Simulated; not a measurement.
ThP

Input

```
crystal:
  lattice:
    - [0.0, 2.8528765069, 2.9935233186]
    - [2.8528765069, 0.0, 2.9935233186]
    - [2.8528765069, 2.8528765069, 0.0]
  atoms:
    - { symbol: Th, position: [0.5, 0.5, 0.5] }
    - { symbol: P, position: [0.0, 0.0, 0.0] }
basis:
  ecutwfc: 420
kpoints:
  mp_grid: { grid: [14, 14, 14] }
hamiltonian:
  xc: pbe
scf:
  occupations: { method: gaussian, width: 0.15 }
output:
  forces: true
  stress: true
  eigenvalues: true
  write_density: true
  write_potential: true
  elf: true
  volumetric_format: npy
```

Launched as:

```sh
dft run input.yaml --threads 2 --pin off --max-ram 5120MiB --backend cpu --events-out ev --progress --plain --runs-dir out
```

Below, planes, directions and counts refer to the conventional cell (a = 4.03 Å, b = 4.03 Å, c = 5.99 Å, α = 90.00°, β = 90.00°, γ = 90.00°).

Space group I4/mmm; a generated structure, not necessarily the stable one; built by placing these elements on a known structure type; computed pressure about 4 GPa in this cell; computed without spin polarisation.

All numbers below come from an electronic-structure code, DFT PBE, scalar-relativistic, plane waves, PAW.

The density is the valence pseudo-density of a PAW calculation; it isn't the true density close to the nuclei.

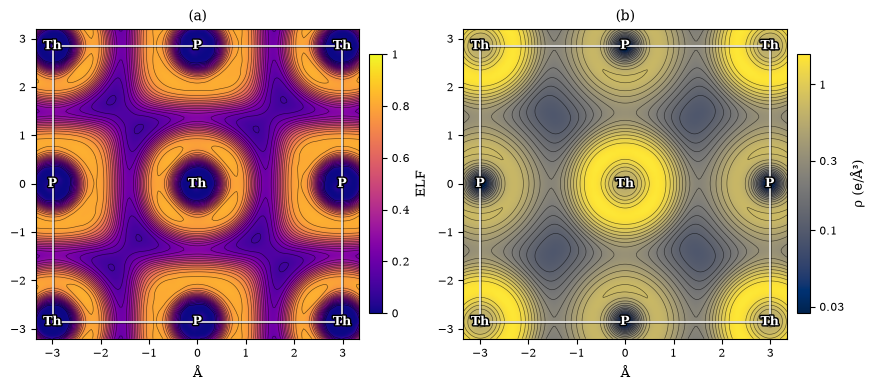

Figure 1. (a) ELF; (b) valence charge density (pseudo) on the (110) plane of the conventional cell.

> What does the map show?

- The plane passes through Th and P nuclei.
- Th–P (2.85 Å): the density is about 0.34 e/Å³ at the midpoint; the ELF peaks at about 0.80 in the valence shell of P, 0.9 Å from its nucleus, and drops to about 0.25 between the two atoms.
- Th–P (2.99 Å): ρ is about 0.26 e/Å³ halfway; the ELF peaks at about 0.80 in the valence shell of P, 0.9 Å from its nucleus, and drops to about 0.20 between the two atoms.
- Between the atoms the lowest density in this plane is 0.09 e/Å³.
- The features right at Th lie inside the PAW spheres, where the map follows smoothed inner orbitals and isn't to be read closely.

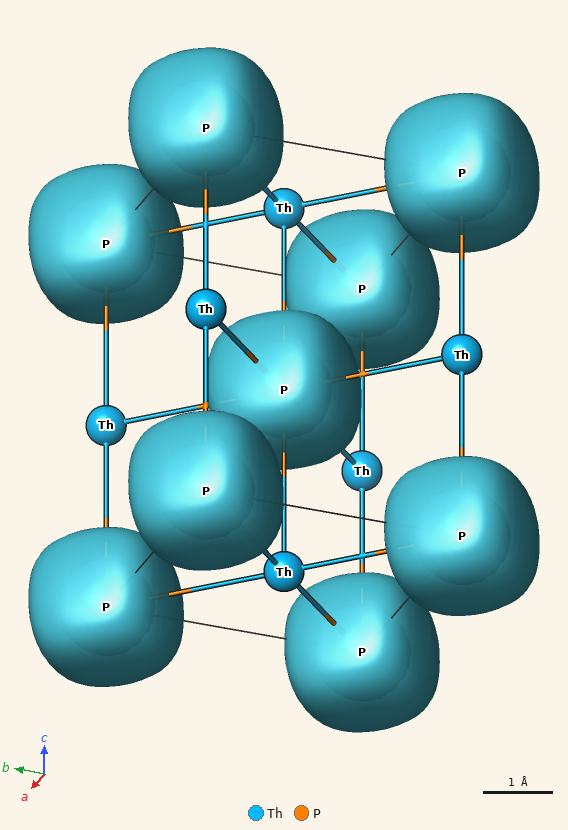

Figure 2. Isosurface of the ELF at 0.75 (cyan), seen at an oblique angle. Only the valence region is drawn (cores and ρ < 0.01 e/Å³ removed). Sticks mark near contacts.

> Where are the electrons localised?

At this value the surface marks out two regions wrapped around P (the valence shell of each), counted in one cell of 4 atoms. Any copies at cell faces, edges or corners count once.

> Does the calculation make it a metal, or give it a gap?

It is gapless in this calculation (a metal or semimetal).

The PBE single point behind this (2 atoms in its input) needed 3.7 s on 2 threads of AMD EPYC 9R14 (Zen 4), with a peak memory of 0.51 GiB. The host was shared with other jobs. The program was a development build.
